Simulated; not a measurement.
Input of the run:

```
crystal:
  lattice:
    - [5.118705311, 0.0, 0.0]
    - [-2.5593526555, 4.4329288339, 0.0]
    - [0.0, 0.0, 5.1294904698]
  atoms:
    - { symbol: Zr, position: [0.3333333333, 0.6666666667, 0.0] }
    - { symbol: Zr, position: [0.6666666667, 0.3333333333, 0.0] }
    - { symbol: Al, position: [0.5, 0.0, 0.5] }
    - { symbol: Al, position: [0.5, 0.5, 0.5] }
    - { symbol: Al, position: [0.0, 0.5, 0.5] }
    - { symbol: "N", position: [0.0, 0.0, 0.0] }
basis:
  ecutwfc: 420
kpoints:
  mp_grid: { grid: [12, 12, 8] }
  band_path:
    path:
      - [[0.0, 0.0, 0.0], [0.5, 0.0, 0.0], [0.33333333, 0.33333333, 0.0], [0.0, 0.0, 0.0], [0.0, 0.0, 0.5], [0.5, 0.0, 0.5], [0.33333333, 0.33333333, 0.5], [0.0, 0.0, 0.5]]
      - [[0.5, 0.0, 0.5], [0.5, 0.0, 0.0]]
      - [[0.33333333, 0.33333333, 0.5], [0.33333333, 0.33333333, 0.0]]
    npoints: 14
hamiltonian:
  xc: pbe
scf:
  occupations: { method: gaussian, width: 0.1 }
  n_extra_bands: 15
output:
  forces: true
  stress: true
  eigenvalues: true
  populations: true
  dos: { projected: true, de: 0.02, nscf_kmesh: { grid: [15, 15, 10] } }
  bader: true
  write_density: true
  write_potential: true
  elf: true
  volumetric_format: npy
```

Run as:
```bash
dft run input.yaml --threads 1 --pin off --max-ram 2560MiB --backend cpu --events-out ev --progress --plain --runs-dir out
```

What does the calculation give for the electronic structure? The path is Γ–M–K–Γ–A–L–H–A|L–M|H–K.

A metal: bands cross the Fermi level along this path. The last band that the electron count would fill rises to 0.23 eV above the Fermi level between A and L, leaving holes there, and the next band dips to 0.31 eV below it at H, holding electrons: an overlap of 0.54 eV. At Γ the nearest levels lie 0.47 eV below and 0.37 eV above the Fermi level.

The structure is an invented one, so it need not be a known or stable phase.

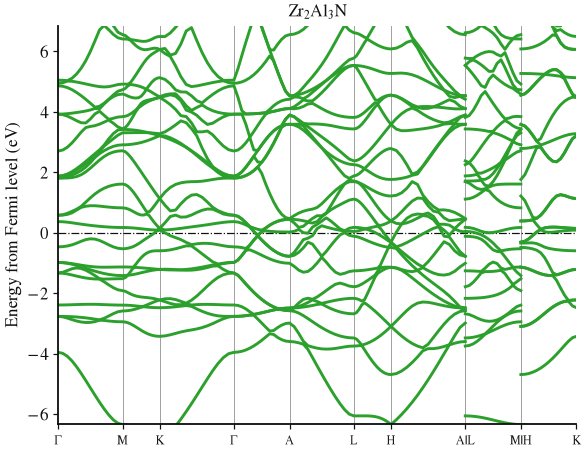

Band structure. Energies are counted from the Fermi level.

The PBE single point behind this (6 atoms in its input) needed 87 s on one thread of Arm Neoverse V2, with a peak memory of 0.65 GiB. The host was shared with other jobs. The program was a development build.
